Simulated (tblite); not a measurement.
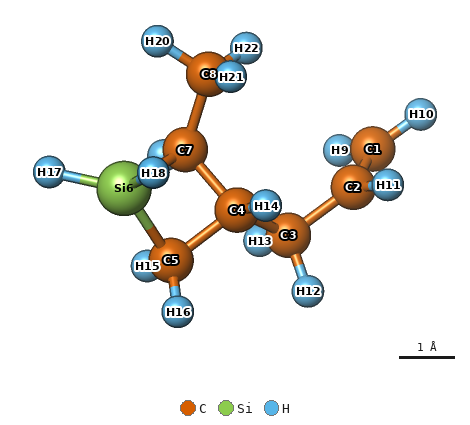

**Figure 1.** The starting structure (ball-and-stick view, seen at a tilt; atoms are numbered from 1 in the order of the input).

# C$_{7}$H$_{14}$Si: geometry relaxation

System: C$_{7}$H$_{14}$Si.
Method: GFN2-xTB geometry optimisation, gas phase (tblite 0.8.0).

It belongs to a series of runs on one base structure; here: H on C replaced by allyl.

**Input**
```
{"job": {"kind": "relax", "xc": "GFN2-xTB", "basis": "xTB"}, "charge": 0, "multiplicity": 1}
C      2.745300     1.353700    -0.465700
C      2.054600     0.731800     0.483900
C      1.410200    -0.591100     0.309100
C     -0.086300    -0.481900     0.543400
C     -0.716900    -1.854200     0.356700
Si    -2.341900    -0.982400     0.192500
C     -0.922700    -0.023500    -0.611100
C     -1.278300     1.435600    -0.626900
H      2.837900     0.911400    -1.446100
H      3.211900     2.319900    -0.311800
H      1.983100     1.194600     1.452000
H      1.821600    -1.271800     1.101100
H      1.613000    -1.063700    -0.640300
H     -0.316800    -0.018400     1.536500
H     -0.397000    -2.298700    -0.614000
H     -0.675800    -2.530200     1.226800
H     -3.276700    -1.415700    -0.799000
H     -2.825400    -0.285900     1.368000
H     -0.566100    -0.454700    -1.565900
H     -2.207200     1.525800    -1.244000
H     -1.589300     1.740100     0.397000
H     -0.487700     2.078700    -1.044000
```

The first line tells a small driver script what to run in tblite; the rest is the geometry in Å.

Machine: 1 CPU thread, shared host.

Command:
```bash
OMP_NUM_THREADS=1 python <driver script> task.json out
```

**Output**
```
step      E/eV     max force
  0    -646.35162    3.038
  1    -646.66208    1.342
  2    -646.85778    1.459
  3    -647.02363    1.070
  4    -647.13472    0.818
  5    -647.21044    0.625
  6    -647.25996    0.544
  7    -647.30871    0.551
  8    -647.34173    0.449
  9    -647.36307    0.401
 10    -647.38061    0.362
 11    -647.40472    0.390
 12    -647.42989    0.394
 13    -647.44723    0.293
 14    -647.45853    0.244
 15    -647.46913    0.246
 16    -647.48110    0.319
 17    -647.49344    0.294
 18    -647.50433    0.228
 19    -647.51425    0.198
 20    -647.52506    0.281
 21    -647.53748    0.306
 22    -647.54927    0.261
 23    -647.55912    0.295
 24    -647.56747    0.234
 25    -647.57460    0.222
 26    -647.58041    0.187
 27    -647.58506    0.128
 28    -647.58912    0.143
 29    -647.59278    0.133
 30    -647.59599    0.123
 31    -647.59888    0.106
 32    -647.60167    0.105
 33    -647.60416    0.119
 34    -647.60602    0.084
 35    -647.60746    0.083
 36    -647.60891    0.086
 37    -647.61052    0.107
 38    -647.61202    0.080
 39    -647.61319    0.067
 40    -647.61423    0.072
 41    -647.61551    0.102
 42    -647.61697    0.114
 43    -647.61819    0.072
 44    -647.61905    0.082
 45    -647.61986    0.093
 46    -647.62092    0.096
 47    -647.62217    0.088
 48    -647.62336    0.072
 49    -647.62443    0.072
 50    -647.62558    0.081
 51    -647.62689    0.110
 52    -647.62822    0.095
 53    -647.62944    0.092
 54    -647.63059    0.093
 55    -647.63192    0.099
 56    -647.63346    0.093
 57    -647.63491    0.085
 58    -647.63610    0.095
 59    -647.63756    0.105
 60    -647.63911    0.106
 61    -647.64057    0.083
 62    -647.64163    0.069
 63    -647.64251    0.081
 64    -647.64336    0.075
 65    -647.64431    0.082
 66    -647.64521    0.052
 67    -647.64598    0.062
 68    -647.64659    0.065
 69    -647.64736    0.072
 70    -647.64820    0.062
 71    -647.64902    0.056
 72    -647.64972    0.059
 73    -647.65036    0.058
 74    -647.65095    0.043
 75    -647.65150    0.048
 76    -647.65201    0.064
 77    -647.65241    0.063
 78    -647.65277    0.042
 79    -647.65306    0.039
 80    -647.65334    0.052
 81    -647.65367    0.060
 82    -647.65404    0.052
 83    -647.65438    0.038
 84    -647.65469    0.038
 85    -647.65501    0.057
 86    -647.65537    0.065
 87    -647.65574    0.045
 88    -647.65604    0.036
 89    -647.65629    0.038
 90    -647.65656    0.052
 91    -647.65690    0.053
 92    -647.65724    0.042
 93    -647.65750    0.033
 94    -647.65768    0.033
 95    -647.65786    0.031
 96    -647.65813    0.053
 97    -647.65853    0.069
 98    -647.65899    0.060
 99    -647.65943    0.045
100    -647.65984    0.040
101    -647.66026    0.059
102    -647.66074    0.086
103    -647.66126    0.081
104    -647.66167    0.047
105    -647.66195    0.031
106    -647.66213    0.035
107    -647.66242    0.049
108    -647.66271    0.049
109    -647.66293    0.029
110    -647.66308    0.036
111    -647.66323    0.039
112    -647.66341    0.040
113    -647.66355    0.027
114    -647.66363    0.021
115    -647.66370    0.025
116    -647.66378    0.030
117    -647.66387    0.028
118    -647.66395    0.022
119    -647.66402    0.018
120    -647.66410    0.023
121    -647.66419    0.027
122    -647.66427    0.018
123    -647.66432    0.013
124    -647.66435    0.011
125    -647.66438    0.012
126    -647.66440    0.009
```

**Trajectory as extended XYZ (Å, eV, eV/Å), 5 of the 127 frames kept, from step=0 to step=126**
```
22
Properties=species:S:1:pos:R:3:forces:R:3 step=0 energy=-646.35162
C     2.7453    1.3537   -0.4657   -0.2540  -0.0850   0.2220
C     2.0546    0.7318    0.4839    0.8850   0.4790  -0.8090
C     1.4102   -0.5911    0.3091    0.3900  -0.0820   1.5120
C    -0.0863   -0.4819    0.5434    1.0600  -1.3730  -0.3390
C    -0.7169   -1.8542    0.3567   -0.0840  -2.2670   2.0210
Si   -2.3419   -0.9824    0.1925   -0.7620  -0.1490  -0.9980
C    -0.9227   -0.0235   -0.6111   -1.0110   2.2670  -0.2450
C    -1.2783    1.4356   -0.6269   -0.6810   0.8470  -0.7120
H     2.8379    0.9114   -1.4461    0.0900   0.1070   0.0200
H     3.2119    2.3199   -0.3118   -0.1150  -0.2330  -0.0590
H     1.9831    1.1946    1.4520   -0.1820  -0.0290   0.2430
H     1.8216   -1.2718    1.1011   -0.2120   0.3310  -0.4510
H     1.6130   -1.0637   -0.6403    0.0860   0.1640  -0.3620
H    -0.3168   -0.0184    1.5365    0.1850  -0.2800  -0.9500
H    -0.3970   -2.2987   -0.6140   -0.0950  -0.0470   1.1990
H    -0.6758   -2.5302    1.2268    0.6830  -0.3080  -0.5300
H    -3.2767   -1.4157   -0.7990   -0.6840  -0.3060  -0.1810
H    -2.8254   -0.2859    1.3680   -0.1780  -0.1190   0.1110
H    -0.5661   -0.4547   -1.5659   -0.1370   0.7060   0.4740
H    -2.2072    1.5258   -1.2440    0.7960   0.3360   0.2180
H    -1.5893    1.7401    0.3970    0.5950   0.0730  -0.7460
H    -0.4877    2.0787   -1.0440   -0.3720  -0.0320   0.3610
22
Properties=species:S:1:pos:R:3:forces:R:3 step=32 energy=-647.60167
C     2.7384    1.3894   -0.5376    0.0290  -0.0030  -0.0370
C     2.0291    0.7438    0.3677   -0.0340   0.0780  -0.0050
C     1.3846   -0.5897    0.1826    0.0490  -0.0010  -0.0170
C    -0.1045   -0.5534    0.5023   -0.0230  -0.0180   0.0190
C    -0.7939   -1.9241    0.6176   -0.0420  -0.0840   0.0170
Si   -2.4240   -1.1370    0.0087    0.0530  -0.0710  -0.0050
C    -1.0385    0.0663   -0.5564   -0.0210   0.1000  -0.0220
C    -1.1511    1.5796   -0.5186   -0.0050   0.0880   0.0110
H     2.9158    0.9786   -1.5173    0.0150  -0.0020  -0.0400
H     3.1768    2.3527   -0.3348    0.0000  -0.0170  -0.0300
H     1.8694    1.1964    1.3373   -0.0060  -0.0120   0.0740
H     1.8614   -1.2952    0.8707    0.0130  -0.0540   0.0100
H     1.5371   -0.9508   -0.8348    0.0410  -0.0210  -0.0650
H    -0.2441   -0.0035    1.4366    0.0090  -0.0280   0.0810
H    -0.3782   -2.6276   -0.1034    0.0280   0.0200  -0.0040
H    -0.7302   -2.3901    1.5972   -0.0160   0.0250   0.0470
H    -3.2383   -1.8365   -0.9831    0.0200   0.0380   0.0010
H    -3.2219   -0.6585    1.1353   -0.0730   0.0610  -0.0280
H    -0.6852   -0.2256   -1.5506    0.0000   0.0060  -0.0060
H    -1.9092    1.9469   -1.2093    0.0240  -0.0740  -0.0220
H    -1.4106    1.9335    0.4778   -0.0300  -0.0700   0.0210
H    -0.1933    2.0243   -0.7897   -0.0300   0.0390   0.0010
22
Properties=species:S:1:pos:R:3:forces:R:3 step=63 energy=-647.64251
C     2.7382    1.3208   -0.6597   -0.0180   0.0180  -0.0180
C     2.0792    0.6900    0.2936   -0.0220   0.0190  -0.0180
C     1.3989   -0.6337    0.1617    0.0160  -0.0030   0.0160
C    -0.0756   -0.5291    0.5438    0.0190   0.0110  -0.0090
C    -0.8056   -1.8808    0.7139    0.0120   0.0800  -0.0070
Si   -2.3591   -1.1545   -0.1235   -0.0160  -0.0090   0.0080
C    -0.9834    0.1179   -0.5281   -0.0040  -0.0430   0.0150
C    -1.2392    1.6068   -0.3720   -0.0100  -0.0230   0.0110
H     2.8600    0.9124   -1.6492   -0.0290  -0.0600  -0.0040
H     3.1864    2.2858   -0.4946    0.0340   0.0150   0.0100
H     1.9787    1.1494    1.2704    0.0320  -0.0100  -0.0070
H     1.8805   -1.3468    0.8389    0.0280  -0.0060   0.0210
H     1.4908   -1.0195   -0.8571    0.0340   0.0270   0.0300
H    -0.1583    0.0425    1.4732   -0.0040  -0.0240  -0.0100
H    -0.3238   -2.6716    0.1397   -0.0080   0.0400  -0.0020
H    -0.8655   -2.2146    1.7469   -0.0110  -0.0380  -0.0030
H    -2.9907   -1.8958   -1.2105   -0.0070  -0.0140  -0.0300
H    -3.3527   -0.6508    0.8255   -0.0260  -0.0120  -0.0100
H    -0.5474   -0.0574   -1.5159   -0.0220   0.0120   0.0010
H    -1.9149    1.9554   -1.1495   -0.0140   0.0330  -0.0200
H    -1.6949    1.8187    0.5922   -0.0170   0.0090   0.0420
H    -0.3120    2.1741   -0.4412    0.0340  -0.0220  -0.0160
22
Properties=species:S:1:pos:R:3:forces:R:3 step=94 energy=-647.65768
C     2.7046    1.2481   -0.7757    0.0090  -0.0050   0.0040
C     2.1116    0.6868    0.2613   -0.0170   0.0030  -0.0050
C     1.3971   -0.6246    0.2290   -0.0010  -0.0080   0.0040
C    -0.0811   -0.4952    0.5950    0.0060  -0.0080  -0.0010
C    -0.8099   -1.8514    0.7246    0.0110  -0.0090   0.0190
Si   -2.3183   -1.1730   -0.2259   -0.0030   0.0130  -0.0010
C    -0.9681    0.1649   -0.4873    0.0040   0.0060  -0.0070
C    -1.2819    1.6359   -0.2688    0.0150  -0.0010  -0.0040
H     2.7112    0.7819   -1.7480   -0.0040  -0.0090   0.0100
H     3.2195    2.1912   -0.7008   -0.0240   0.0150  -0.0020
H     2.1197    1.1783    1.2266    0.0000   0.0190  -0.0120
H     1.8727   -1.2971    0.9513   -0.0020  -0.0060   0.0050
H     1.4848   -1.0742   -0.7629    0.0130  -0.0110   0.0010
H    -0.1719    0.0657    1.5292    0.0080  -0.0110   0.0010
H    -0.2784   -2.6352    0.1858   -0.0090   0.0050   0.0040
H    -0.9346   -2.1923    1.7501   -0.0050   0.0070  -0.0040
H    -2.7867   -1.9305   -1.3864    0.0000   0.0190   0.0020
H    -3.4393   -0.7473    0.6126   -0.0010  -0.0080  -0.0020
H    -0.4827    0.0629   -1.4614    0.0020   0.0030  -0.0160
H    -1.9253    2.0069   -1.0649   -0.0070   0.0130   0.0270
H    -1.7883    1.7923    0.6826    0.0020  -0.0240  -0.0230
H    -0.3649    2.2253   -0.2676    0.0040  -0.0020   0.0000
22
Properties=species:S:1:pos:R:3:forces:R:3 step=126 energy=-647.66440
C     2.6302    1.2025   -0.8689   -0.0010  -0.0030   0.0000
C     2.0819    0.6935    0.2184   -0.0050   0.0040   0.0010
C     1.4119   -0.6401    0.2890    0.0040   0.0020  -0.0020
C    -0.0721   -0.5039    0.6269    0.0020  -0.0010  -0.0020
C    -0.8236   -1.8509    0.7209   -0.0080   0.0000  -0.0020
Si   -2.2730   -1.1586   -0.3109    0.0050  -0.0040  -0.0060
C    -0.9204    0.1916   -0.4654    0.0040  -0.0030  -0.0030
C    -1.2618    1.6456   -0.1846   -0.0010  -0.0040  -0.0020
H     2.6430    0.6637   -1.8026    0.0020  -0.0030  -0.0010
H     3.0952    2.1742   -0.8764   -0.0050  -0.0010   0.0010
H     2.0805    1.2589    1.1422    0.0010   0.0000   0.0030
H     1.8926   -1.2428    1.0669    0.0030   0.0010  -0.0010
H     1.5216   -1.1627   -0.6643   -0.0040  -0.0040   0.0010
H    -0.1718    0.0431    1.5683    0.0000   0.0020  -0.0010
H    -0.2738   -2.6500    0.2258    0.0000   0.0030  -0.0050
H    -1.0179   -2.1765    1.7402    0.0040  -0.0030   0.0050
H    -2.6599   -1.8812   -1.5223    0.0020   0.0010   0.0030
H    -3.4527   -0.7667    0.4599   -0.0050   0.0000   0.0060
H    -0.3958    0.1419   -1.4234   -0.0030   0.0030   0.0030
H    -1.9199    2.0411   -0.9561    0.0070   0.0020  -0.0030
H    -1.7671    1.7436    0.7745   -0.0040   0.0030   0.0010
H    -0.3575    2.2532   -0.1599    0.0010   0.0040   0.0040
```

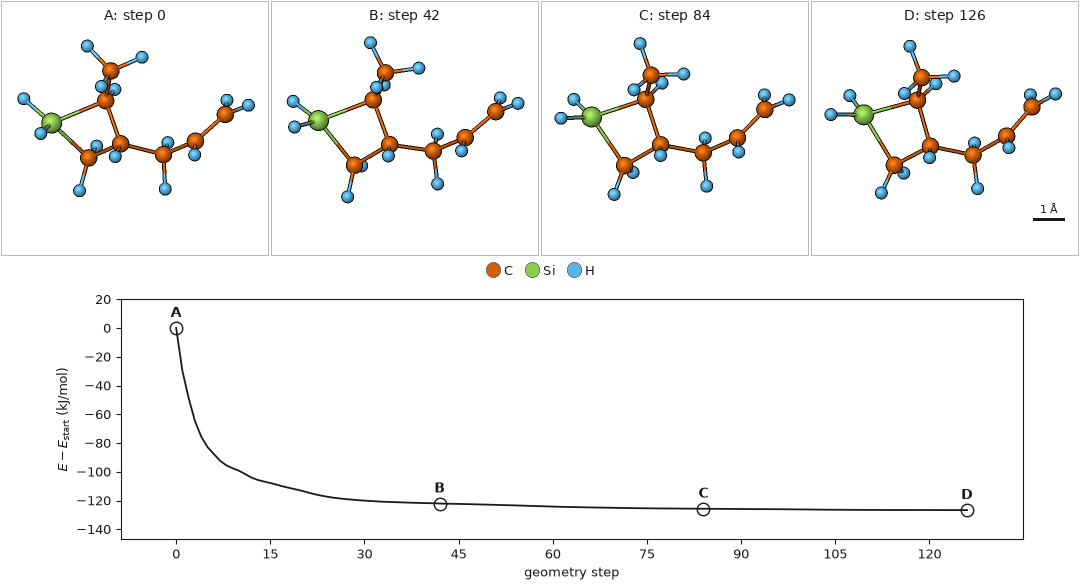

**Figure 2.** Frames of the relaxation (ball-and-stick view, seen at a tilt) above the curves, on which the letters mark them (steps are counted from 0).

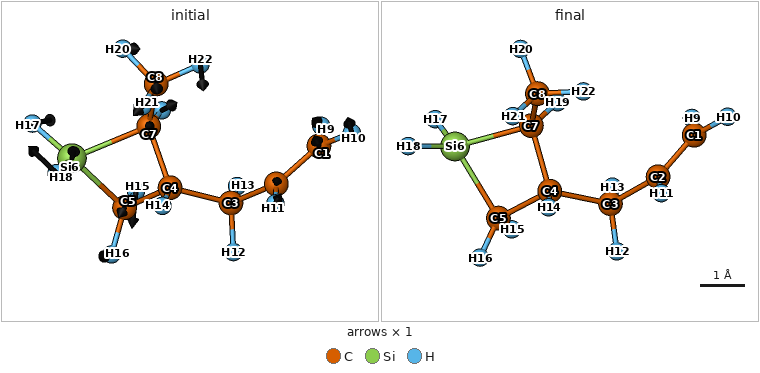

**Figure 3.** Before (left) and after (right) the relaxation, at one scale (ball-and-stick view, seen at a tilt). The black arrows give the displacements, at true length. Over 126 geometry steps the energy falls by 126.7 kJ/mol. The largest force component goes from 2.3 to 0.008 eV/Å. The atom that moves furthest after the best rigid fit is H18 (1.23 Å). Largest moves by element: H 1.23 Å, Si 0.56 Å, C 0.49 Å. Distances before and after: C5–Si6 1.851 → 1.909 Å, C4–C7 1.498 → 1.548 Å, Si6–H17 1.430 → 1.463 Å, C3–H12 1.122 → 1.095 Å. Among the angles that change: C5–C4–C7 87.1° → 99.7°, Si6–C7–C8 108.6° → 120.0°, C5–Si6–C7 67.5° → 76.3°. (Atoms are counted from 1 in the order of the input.)

**Key numbers**

- outcome: converged
- total energy: −647.6644 eV
- wall time: 3.4 s
- peak memory: 0.18 GiB

Hardware used: one thread of Intel Xeon at 2.5 GHz. The machine was shared with other jobs.
